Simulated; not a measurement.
C2H5AlF (charge +1)

Input file:

```
crystal:
  periodic: [false, false, false]
  atoms:
    - {symbol: C, position_ang: [-1.862486, -0.853877, -0.553249]}
    - {symbol: C, position_ang: [-1.067254, -1.455073, 0.372438]}
    - {symbol: Al, position_ang: [-0.630352, 0.531202, 1.246611]}
    - {symbol: F, position_ang: [0.101452, 1.429990, 0.087418]}
    - {symbol: H, position_ang: [-1.442522, -0.379664, -1.449248]}
    - {symbol: H, position_ang: [-2.953054, -0.819047, -0.431535]}
    - {symbol: H, position_ang: [-1.496114, -2.007691, 1.218975]}
    - {symbol: H, position_ang: [0.006779, -1.601731, 0.162277]}
    - {symbol: H, position_ang: [-0.950230, 0.609267, 2.757974]}
basis:
  gaussian:
    orbitals: def2-TZVPD
total_charge: 1
output: {forces: true, orbitals: {seedname: orbitals}}
hamiltonian:
  xc: {name: PBE0}
```

Launched as:

```sh
dft run input.yaml --threads 2 --pin off --max-ram 4350MiB --events-out events.jsonl --progress --plain --runs-dir runs
```

Geometry: B3LYP-D3(BJ)/def2-SVP.

The calculation used isolated molecule in a Gaussian basis; Kohn-Sham density functional theory, functional PBE0.

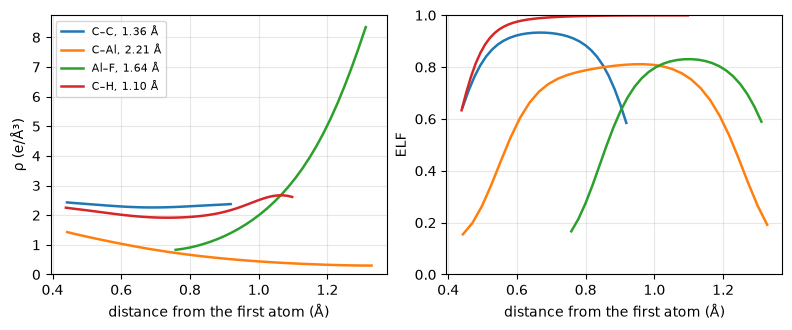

Figure 1. Total electron density and ELF along straight lines between neighbouring atoms. The curves leave out the atomic cores.

Compare the contacts.

C–C (1.36 Å): ρ at the midpoint is about 2.3 e/Å³; the ELF peaks at about 0.95 between the atoms: localised, covalent bonding.
C–Al (2.21 Å): the density is about 0.37 e/Å³ at the midpoint; the ELF peaks at about 0.80 between the atoms, as expected for a shared but strongly polarised pair.
Al–F (1.64 Å): ρ at the midpoint is about 0.96 e/Å³; the ELF peaks at about 0.85 in the valence shell of F, 0.5 Å from its nucleus, and is about 0.35 at the midpoint.
C–H (1.10 Å): ρ at the midpoint is about 2.1 e/Å³; the ELF climbs to about 1 towards the hydrogen, as it does in any bond to H (a covalent bond by its length).

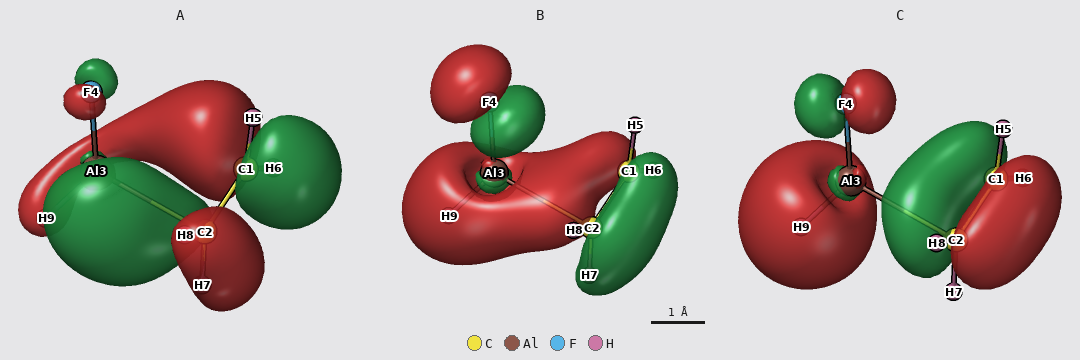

Figure 2. Three frontier orbitals at ±0.1 Å⁻³ᐟ² (green and red are the two phases), in no order.

Order the three orbitals by energy and name them.

B is the HOMO−1 (−16.48 eV). Its weight (Hirshfeld) is mainly on F4 (about 30 %), Al3 (about 25 %), H9 (about 15 %), C2 (about 15 %) and C1 (about 10 %). C is the HOMO (−15.04 eV). It lies mainly on H9 (about 30 %), Al3 (about 25 %), C2 (about 15 %), C1 (about 15 %) and F4 (about 5 %). A is the LUMO (−8.25 eV). It lies mainly on C1 (about 35 %), Al3 (about 25 %) and C2 (about 20 %).

What is the HOMO–LUMO gap?

6.79 eV between the orbital energies.

The run behind this (9 atoms in its input) needed 10 s of wall time on 2 threads of Intel Xeon at 2.5 GHz (Skylake/Cascade Lake). The host was shared, and the program was a development build.
